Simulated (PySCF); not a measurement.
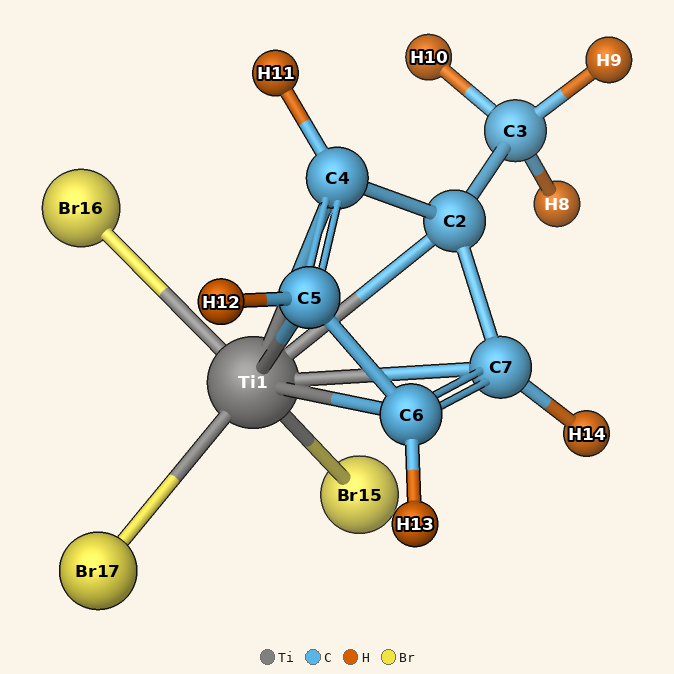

The species is neutral and a spin singlet. The geometry was computed by an optimisation with PBE0-D3(BJ)/def2-SVP. No frequency run is at hand to confirm it as a minimum. Level of theory: delta-SCF UKS SCAN, pcX-2 on the ionised atom (unc-x2c-TZVPall on a metal), pcseg-1 elsewhere, spin-free X2C (PySCF 2.14.0).

Give the core-electron binding energies (to vacuum; p and d levels without spin–orbit splitting) of Ti1 2p, C2 1s, C3 1s, C4 1s, C5 1s.

```tsv
atom	level	binding energy (eV)
Ti1	2p	464.4
C2	1s	291.1
C3	1s	291.2
C4	1s	290.9
C5	1s	290.9
```

Time and hardware: the PySCF run behind this (17 atoms in its input) took 3 min of wall time on 2 threads of Intel Xeon at 2.6 GHz, with a peak memory of 1.4 GiB. The host was shared with other jobs, which can slow a run.
